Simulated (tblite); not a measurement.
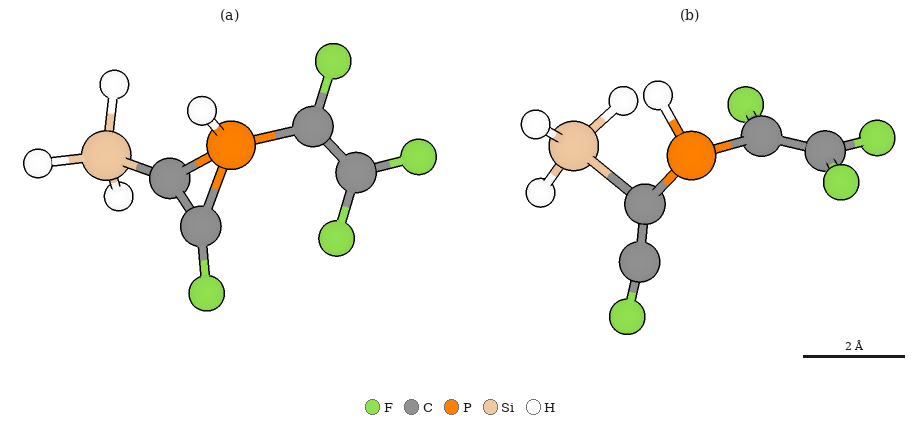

The structure of C4H4F4PSi (charge +1) before (left) and after (right) a relaxation, at one scale.

The picture is a ball-and-stick view, seen at a tilt.

Theory: tblite 0.8.0, GFN2-xTB geometry optimisation, gas phase. 

What changed between the two?

Answer. The energy falls by 1.360 eV in 212 geometry steps. An F atom moves most after the best rigid fit: 2.22 Å. Largest moves by element: F 2.22 Å, H 1.45 Å, C 1.18 Å, P 0.43 Å, Si 0.40 Å. Among the contacts that change: C–P 1.792 → 2.898 Å, C–Si 1.853 → 2.194 Å, C–F 1.357 → 1.256 Å, C–C 1.328 → 1.228 Å. Bonds break: C–P (1.79 → 2.90 Å). Bond angles that change, for instance: P–C–C 68.0° → 139.9°, C–C–Si 147.9° → 105.1°, P–C–Si 144.1° → 115.0°. Among other motions, groups turn about C–Si by about 50°.
